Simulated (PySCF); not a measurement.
```json
{"atom": "C", "x (Å)": "-2.7945", "y (Å)": "-0.2644", "z (Å)": "-0.2668"}
{"atom": "C", "x (Å)": "-1.6224", "y (Å)": "0.3201", "z (Å)": "0.2825"}
{"atom": "C", "x (Å)": "-0.6230", "y (Å)": "0.8165", "z (Å)": "0.6336"}
{"atom": "C", "x (Å)": "0.7039", "y (Å)": "0.9726", "z (Å)": "1.1792"}
{"atom": "N", "x (Å)": "1.4112", "y (Å)": "-0.2846", "z (Å)": "1.5418"}
{"atom": "C", "x (Å)": "1.6699", "y (Å)": "0.2381", "z (Å)": "0.3716"}
{"atom": "C", "x (Å)": "2.4650", "y (Å)": "-0.1769", "z (Å)": "-0.7691"}
{"atom": "F", "x (Å)": "3.3701", "y (Å)": "-1.2299", "z (Å)": "-0.3772"}
{"atom": "F", "x (Å)": "1.6076", "y (Å)": "-0.6003", "z (Å)": "-1.7795"}
{"atom": "H", "x (Å)": "-2.6642", "y (Å)": "-1.3675", "z (Å)": "-0.0760"}
{"atom": "H", "x (Å)": "-3.7020", "y (Å)": "0.1627", "z (Å)": "0.2100"}
{"atom": "H", "x (Å)": "-2.9189", "y (Å)": "-0.2208", "z (Å)": "-1.3275"}
{"atom": "H", "x (Å)": "1.1452", "y (Å)": "1.8693", "z (Å)": "1.4082"}
{"atom": "H", "x (Å)": "3.4005", "y (Å)": "0.5506", "z (Å)": "-1.0733"}
```

Geometry: GFN2-xTB, MD frame at 250 fs, 600 K.

Theory: PBE0/pcSseg-1, SCF density, gas phase, non-relativistic (PySCF).

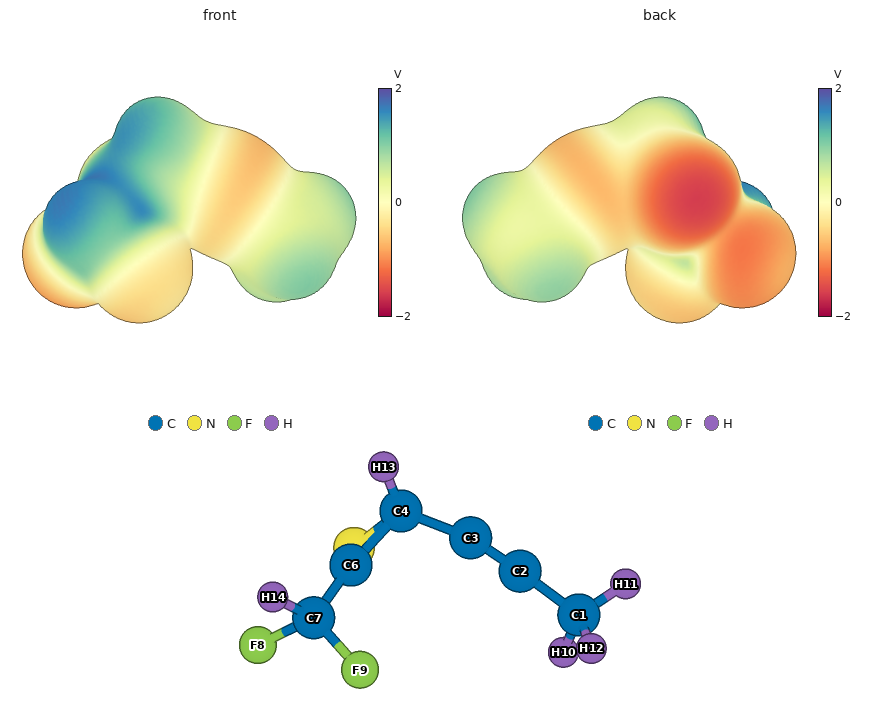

C6H5F2N (SMILES CC#C[C@H]1N=C1C(F)F). The molecular electrostatic potential painted on the density surface at 0.002 e/bohr³, seen from the front and from behind; the colour scale runs from red (negative) to blue (positive). The bare structure is drawn below in the same view.

Where is the surface potential most negative and most positive?

The most negative region (about −1.6 V) lies over N5, the most positive (about +1.7 V) over C6, C7 and H14. N5 is a likely acceptor of a hydrogen bond.

How polar is the molecule by this calculation?

Its dipole moment is 2.82 D.

The PBE0/pcSseg-1 NMR shielding run behind this (14 atoms in its input) took 93 s of wall time on one thread (processor not recorded).
